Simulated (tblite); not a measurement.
# Run report: C2H6Al, geometry relaxation (part 1 of 3)

- system: C2H6Al, multiplicity 2, SMILES [CH2][AlH][CH3]
- method: GFN2-xTB, U-SCC (tblite 0.8.0)

The geometry comes from this level: PBE0-D4/def2-TZVP.

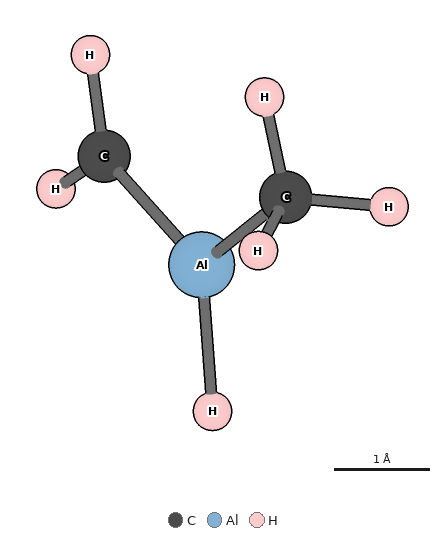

**Figure 1.** The input geometry (ball-and-stick view, seen at a tilt). Sticks mark near contacts.

**Input (calc.py)**
```python
import json
import numpy as np
from tblite.interface import Calculator
from tblite.interface import symbols_to_numbers
from scipy.optimize import minimize

symbols = list(map(str, np.loadtxt("geom.xyz", skiprows=2, usecols=0, dtype=str, ndmin=1)))
numbers = np.array(symbols_to_numbers(symbols))
positions = np.loadtxt("geom.xyz", skiprows=2, usecols=(1, 2, 3), ndmin=2) / 0.529177210903

xtb = Calculator("GFN2-xTB", numbers, positions, charge=0, uhf=1)
xtb.set("verbosity", 0)
xtb.set("accuracy", 0.01)
xtb.add("spin-polarization", 1.0)
last, frames, energies, grads = [None], [], [], []

def fun(x):
    xtb.update(x.reshape(-1, 3))
    last[0] = xtb.singlepoint(last[0])
    return float(last[0].get('energy')), last[0].get('gradient').ravel()

def show(x):
    e, g = fun(x)
    frames.append(x.reshape(-1, 3).tolist())
    energies.append(e)
    grads.append(g.reshape(-1, 3).tolist())
    print(f"{len(energies) - 1:4d} {e:16.9f} {np.abs(g).max():12.3e} {np.linalg.norm(g):12.3e}")

print("step      energy/Eh       max grad     grad norm")
show(positions.ravel())
opt = minimize(fun, positions.ravel(), jac=True, method="BFGS", callback=show, options={"gtol": 3e-05, "maxiter": 500})
print("converged:", opt.success, "-", opt.message)
fun(opt.x)
result = last[0]
final = opt.x.reshape(-1, 3)
print("final geometry (angstrom)")
for s, p in zip(symbols, final * 0.529177210903):
    print(f"{s:<2} {p[0]:12.6f} {p[1]:12.6f} {p[2]:12.6f}")
print(f"total energy: {result.get('energy') * 2625.4996:.8f} kJ/mol")
eps = np.atleast_2d(result.get("orbital-energies")) * 27.211386
occ = np.atleast_2d(result.get("orbital-occupations"))
filled = occ.sum(axis=0) if eps.shape[0] == 1 else occ[0]
homo = np.nonzero(filled > 0.5)[0].max()
print(f"HOMO {eps[0, homo]:.4f} eV")
if homo + 1 < eps.shape[1]:
    print(f"LUMO {eps[0, homo + 1]:.4f} eV, gap {eps[0, homo + 1] - eps[0, homo]:.4f} eV")
mu = result.get("dipole") * 2.541746
print(f"dipole: {np.linalg.norm(mu):.4f} D, components " + " ".join(f"{c:.4f}" for c in mu))
q = result.get("charges")
print("Charges:", " ".join(f"{s}{i + 1}={c:+.4f}" for i, (s, c) in enumerate(zip(symbols, q))))
out = {k: np.asarray(result.get(k)).tolist() for k in ("energy", "gradient", "charges", "dipole", "orbital-energies", "orbital-occupations")}
out.update(symbols=symbols, positions=(positions * 0.529177210903).tolist(), final=final.tolist(), frames=frames, step_energies=energies, grads=grads, success=bool(opt.success))
json.dump(out, open("results.json", "w"))
```

**File geom.xyz**
```
9

C     -1.001700     0.881800    -1.329500
Al     0.228900     0.665000     0.139600
C      0.616200    -1.098800     0.880100
H     -1.528100     0.061200    -1.816400
H     -1.257300     1.842300    -1.775500
H      0.918900     1.966700     0.740100
H      0.137400    -1.910400     0.327000
H      1.694000    -1.291300     0.896200
H      0.280100    -1.162700     1.921100
```

Run on 1 thread of Intel Xeon @ 2.70GHz, 189 GiB of memory available, shared host.

Run as:
```bash
python calc.py
```

**Output**
```
step      energy/Eh       max grad     grad norm
   0     -8.302664642    1.243e-02    1.830e-02
   1     -8.302949242    8.548e-03    1.320e-02
   2     -8.303301794    2.957e-03    7.695e-03
   3     -8.303385013    3.019e-03    7.727e-03
   4     -8.303510298    5.396e-03    8.225e-03
   5     -8.303659682    5.947e-03    9.070e-03
   6     -8.303816647    4.243e-03    9.011e-03
   7     -8.303935185    3.851e-03    6.965e-03
   8     -8.303996496    2.912e-03    4.429e-03
   9     -8.304023420    1.547e-03    3.513e-03
  10     -8.304044193    1.548e-03    3.155e-03
  11     -8.304059169    9.453e-04    2.316e-03
  12     -8.304065239    5.677e-04    1.363e-03
  13     -8.304067644    4.095e-04    1.085e-03
  14     -8.304069897    4.368e-04    1.258e-03
  15     -8.304073468    6.590e-04    1.631e-03
  16     -8.304078904    1.006e-03    1.947e-03
  17     -8.304085247    9.576e-04    1.961e-03
  18     -8.304091436    7.599e-04    1.920e-03
  19     -8.304099453    9.763e-04    2.324e-03
  20     -8.304112259    1.365e-03    3.200e-03
  21     -8.304132856    2.088e-03    4.020e-03
  22     -8.304162273    2.419e-03    4.031e-03
  23     -8.304180301    1.543e-03    2.737e-03
  24     -8.304188786    7.766e-04    1.673e-03
  25     -8.304193736    6.512e-04    1.672e-03
  26     -8.304198973    9.827e-04    2.032e-03
  27     -8.304207396    1.321e-03    2.343e-03
  28     -8.304219270    1.217e-03    2.251e-03
  29     -8.304226574    5.882e-04    1.596e-03
  30     -8.304230549    5.459e-04    1.103e-03
  31     -8.304232686    5.034e-04    1.059e-03
  32     -8.304234827    6.082e-04    1.097e-03
  33     -8.304237709    5.130e-04    1.120e-03
  34     -8.304240792    4.363e-04    1.085e-03
  35     -8.304243258    3.320e-04    9.532e-04
  36     -8.304244755    2.684e-04    7.207e-04
  37     -8.304245505    2.216e-04    5.175e-04
  38     -8.304245969    1.734e-04    4.420e-04
  39     -8.304246409    1.952e-04    4.769e-04
  40     -8.304246894    2.701e-04    5.318e-04
  41     -8.304247451    2.995e-04    5.295e-04
  42     -8.304247985    2.642e-04    4.733e-04
  43     -8.304248433    2.110e-04    4.581e-04
  44     -8.304248883    2.356e-04    5.195e-04
  45     -8.304249492    2.199e-04    6.255e-04
  46     -8.304250357    2.782e-04    6.993e-04
  47     -8.304251319    2.754e-04    6.058e-04
  48     -8.304251919    1.464e-04    3.215e-04
  49     -8.304252069    3.734e-05    1.018e-04
  50     -8.304252085    2.194e-05    5.222e-05
converged: True - Optimization terminated successfully.
final geometry (angstrom)
C     -1.039150     0.935316    -1.380349
Al     0.188473     0.619024     0.100323
C      0.657475    -1.122889     0.938937
H     -1.605525     0.175979    -1.919962
H     -1.253314     1.925472    -1.782933
H      0.865888     1.887882     0.674540
H      0.211477    -1.974272     0.410182
H      1.739486    -1.298829     0.961185
H      0.323588    -1.193883     1.980777
total energy: -21802.81052648 kJ/mol
HOMO -9.8767 eV
LUMO -5.3558 eV, gap 4.5210 eV
dipole: 1.4482 D, components -0.6167 -1.2031 -0.5192
Charges: C1=-0.1854 Al2=+0.2749 C3=-0.2145 H4=+0.0593 H5=+0.0629 H6=-0.1606 H7=+0.0570 H8=+0.0542 H9=+0.0524
```

**Trajectory as extended XYZ (Å, eV, eV/Å), 51 frames, from step=0 to step=50**
```
9
Properties=species:S:1:pos:R:3:forces:R:3 step=0 energy=-225.92701
C    -1.0017    0.8818   -1.3295   -0.1237   0.1723  -0.1752
Al    0.2289    0.6650    0.1396    0.1443   0.6394   0.0602
C     0.6162   -1.0988    0.8801    0.1891  -0.0928   0.2857
H    -1.5281    0.0612   -1.8164   -0.0211   0.0597  -0.0326
H    -1.2573    1.8423   -1.7755   -0.0658  -0.0507  -0.0673
H     0.9189    1.9667    0.7401   -0.1731  -0.3586  -0.1491
H     0.1374   -1.9104    0.3270    0.0074  -0.0677   0.0076
H     1.6940   -1.2913    0.8962    0.0178  -0.1529   0.0432
H     0.2801   -1.1627    1.9211    0.0252  -0.1487   0.0276
9
Properties=species:S:1:pos:R:3:forces:R:3 step=1 energy=-225.93476
C    -1.0030    0.8836   -1.3313   -0.0648   0.1117  -0.0974
Al    0.2304    0.6716    0.1402    0.0934   0.4395   0.0338
C     0.6181   -1.0998    0.8830    0.1083  -0.0229   0.1545
H    -1.5283    0.0618   -1.8167   -0.0219   0.0562  -0.0330
H    -1.2580    1.8418   -1.7762   -0.0892   0.0176  -0.1052
H     0.9171    1.9630    0.7386   -0.1344  -0.2760  -0.1172
H     0.1375   -1.9111    0.3271    0.0317  -0.0152   0.0349
H     1.6942   -1.2929    0.8966    0.0592  -0.1595   0.0524
H     0.2804   -1.1642    1.9214    0.0178  -0.1515   0.0774
9
Properties=species:S:1:pos:R:3:forces:R:3 step=2 energy=-225.94435
C    -1.0053    0.8874   -1.3348    0.0259   0.0441   0.0181
Al    0.2336    0.6867    0.1414   -0.0301  -0.0148  -0.0353
C     0.6220   -1.1007    0.8885    0.0002   0.0996  -0.0271
H    -1.5290    0.0637   -1.8178   -0.0169   0.0512  -0.0265
H    -1.2608    1.8421   -1.7795   -0.1179   0.1014  -0.1516
H     0.9126    1.9537    0.7346   -0.0314  -0.0612  -0.0314
H     0.1384   -1.9118    0.3281    0.0645   0.0744   0.0698
H     1.6960   -1.2981    0.8983    0.0864  -0.1520   0.0664
H     0.2810   -1.1692    1.9238    0.0192  -0.1427   0.1175
9
Properties=species:S:1:pos:R:3:forces:R:3 step=3 energy=-225.94662
C    -1.0058    0.8893   -1.3357    0.0252   0.0560   0.0154
Al    0.2343    0.6914    0.1414   -0.0670  -0.1553  -0.0548
C     0.6233   -1.0999    0.8901    0.0025   0.1056  -0.0239
H    -1.5295    0.0649   -1.8185   -0.0089   0.0543  -0.0176
H    -1.2631    1.8434   -1.7824   -0.1110   0.0878  -0.1415
H     0.9107    1.9500    0.7330    0.0070   0.0180   0.0006
H     0.1395   -1.9111    0.3293    0.0632   0.0917   0.0662
H     1.6975   -1.3016    0.8997    0.0583  -0.1319   0.0670
H     0.2814   -1.1725    1.9259    0.0308  -0.1262   0.0886
9
Properties=species:S:1:pos:R:3:forces:R:3 step=4 energy=-225.95003
C    -1.0063    0.8931   -1.3371   -0.0071   0.0900  -0.0274
Al    0.2341    0.6954    0.1404   -0.0944  -0.2774  -0.0654
C     0.6255   -1.0973    0.8924    0.0372   0.0587   0.0368
H    -1.5302    0.0675   -1.8196    0.0065   0.0621  -0.0010
H    -1.2680    1.8462   -1.7885   -0.0858   0.0389  -0.1047
H     0.9084    1.9451    0.7307    0.0473   0.1020   0.0340
H     0.1419   -1.9088    0.3318    0.0472   0.0989   0.0441
H     1.7004   -1.3085    0.9026   -0.0034  -0.0854   0.0630
H     0.2826   -1.1791    1.9299    0.0527  -0.0877   0.0206
9
Properties=species:S:1:pos:R:3:forces:R:3 step=5 energy=-225.95409
C    -1.0071    0.8992   -1.3394   -0.0555   0.1195  -0.0880
Al    0.2325    0.6962    0.1383   -0.0917  -0.3058  -0.0552
C     0.6289   -1.0932    0.8961    0.0843  -0.0425   0.1238
H    -1.5309    0.0717   -1.8211    0.0205   0.0664   0.0144
H    -1.2754    1.8503   -1.7975   -0.0490  -0.0173  -0.0534
H     0.9062    1.9408    0.7285    0.0667   0.1456   0.0494
H     0.1456   -1.9045    0.3356    0.0167   0.0877   0.0049
H     1.7037   -1.3182    0.9072   -0.0648  -0.0213   0.0548
H     0.2850   -1.1884    1.9351    0.0728  -0.0322  -0.0506
9
Properties=species:S:1:pos:R:3:forces:R:3 step=6 energy=-225.95836
C    -1.0087    0.9076   -1.3431   -0.0884   0.1182  -0.1255
Al    0.2294    0.6925    0.1350   -0.0552  -0.2182  -0.0239
C     0.6337   -1.0894    0.9016    0.1113  -0.1565   0.1820
H    -1.5314    0.0773   -1.8225    0.0226   0.0571   0.0179
H    -1.2843    1.8547   -1.8085   -0.0136  -0.0467  -0.0081
H     0.9046    1.9381    0.7267    0.0533   0.1252   0.0365
H     0.1499   -1.8983    0.3399   -0.0225   0.0545  -0.0429
H     1.7066   -1.3294    0.9131   -0.0854   0.0411   0.0448
H     0.2886   -1.1994    1.9403    0.0779   0.0253  -0.0809
9
Properties=species:S:1:pos:R:3:forces:R:3 step=7 energy=-225.96159
C    -1.0109    0.9155   -1.3473   -0.0744   0.0769  -0.1021
Al    0.2261    0.6864    0.1321   -0.0098  -0.0785   0.0086
C     0.6387   -1.0883    0.9079    0.0868  -0.1980   0.1533
H    -1.5316    0.0825   -1.8234    0.0083   0.0335   0.0046
H    -1.2917    1.8580   -1.8175    0.0016  -0.0260   0.0059
H     0.9042    1.9377    0.7258    0.0180   0.0599   0.0055
H     0.1531   -1.8926    0.3428   -0.0510   0.0117  -0.0749
H     1.7081   -1.3377    0.9184   -0.0398   0.0669   0.0384
H     0.2925   -1.2077    1.9438    0.0602   0.0536  -0.0393
9
Properties=species:S:1:pos:R:3:forces:R:3 step=8 energy=-225.96326
C    -1.0128    0.9203   -1.3505   -0.0305   0.0254  -0.0422
Al    0.2242    0.6817    0.1308    0.0147   0.0090   0.0234
C     0.6421   -1.0903    0.9128    0.0302  -0.1497   0.0638
H    -1.5316    0.0856   -1.8238   -0.0100   0.0107  -0.0134
H    -1.2955    1.8596   -1.8221   -0.0026   0.0181  -0.0060
H     0.9043    1.9385    0.7255   -0.0103   0.0050  -0.0187
H     0.1540   -1.8894    0.3433   -0.0561  -0.0186  -0.0771
H     1.7085   -1.3410    0.9217    0.0316   0.0535   0.0361
H     0.2952   -1.2111    1.9452    0.0330   0.0466   0.0340
9
Properties=species:S:1:pos:R:3:forces:R:3 step=9 energy=-225.96399
C    -1.0139    0.9224   -1.3522    0.0027  -0.0025   0.0013
Al    0.2236    0.6798    0.1306    0.0170   0.0244   0.0230
C     0.6437   -1.0932    0.9153   -0.0101  -0.0795  -0.0049
H    -1.5318    0.0868   -1.8241   -0.0195   0.0010  -0.0231
H    -1.2968    1.8604   -1.8237   -0.0083   0.0425  -0.0165
H     0.9043    1.9391    0.7252   -0.0203  -0.0159  -0.0268
H     0.1535   -1.8886    0.3423   -0.0461  -0.0305  -0.0614
H     1.7091   -1.3412    0.9234    0.0686   0.0318   0.0342
H     0.2967   -1.2116    1.9461    0.0160   0.0287   0.0742
9
Properties=species:S:1:pos:R:3:forces:R:3 step=10 energy=-225.96455
C    -1.0147    0.9238   -1.3535    0.0227  -0.0140   0.0273
Al    0.2235    0.6788    0.1308    0.0102   0.0105   0.0160
C     0.6447   -1.0965    0.9171   -0.0319  -0.0103  -0.0456
H    -1.5321    0.0876   -1.8247   -0.0218   0.0004  -0.0259
H    -1.2978    1.8615   -1.8251   -0.0086   0.0458  -0.0175
H     0.9040    1.9393    0.7246   -0.0219  -0.0210  -0.0273
H     0.1524   -1.8885    0.3407   -0.0280  -0.0339  -0.0361
H     1.7104   -1.3409    0.9250    0.0719   0.0126   0.0293
H     0.2980   -1.2114    1.9478    0.0074   0.0099   0.0796
9
Properties=species:S:1:pos:R:3:forces:R:3 step=11 energy=-225.96496
C    -1.0151    0.9250   -1.3543    0.0241  -0.0106   0.0295
Al    0.2236    0.6784    0.1312   -0.0004  -0.0124   0.0058
C     0.6453   -1.0992    0.9182   -0.0298   0.0325  -0.0468
H    -1.5327    0.0885   -1.8255   -0.0167   0.0084  -0.0213
H    -1.2988    1.8629   -1.8265   -0.0014   0.0282  -0.0066
H     0.9034    1.9390    0.7237   -0.0181  -0.0162  -0.0231
H     0.1513   -1.8888    0.3389   -0.0066  -0.0295  -0.0072
H     1.7124   -1.3406    0.9268    0.0409   0.0025   0.0210
H     0.2992   -1.2113    1.9502    0.0080  -0.0030   0.0486
9
Properties=species:S:1:pos:R:3:forces:R:3 step=12 energy=-225.96513
C    -1.0151    0.9256   -1.3545    0.0121  -0.0017   0.0149
Al    0.2235    0.6781    0.1314   -0.0064  -0.0210  -0.0008
C     0.6453   -1.1000    0.9184   -0.0138   0.0292  -0.0216
H    -1.5332    0.0891   -1.8262   -0.0094   0.0172  -0.0143
H    -1.2995    1.8640   -1.8274    0.0073   0.0081   0.0064
H     0.9028    1.9385    0.7229   -0.0142  -0.0103  -0.0191
H     0.1507   -1.8892    0.3381    0.0062  -0.0213   0.0091
H     1.7138   -1.3407    0.9281    0.0056   0.0044   0.0138
H     0.2999   -1.2115    1.9520    0.0127  -0.0045   0.0115
```

The tblite run behind this (9 atoms in its input) took 1.5 s of wall time on one thread of Intel Xeon at 2.7 GHz. The machine was shared with other jobs, which can slow a run.
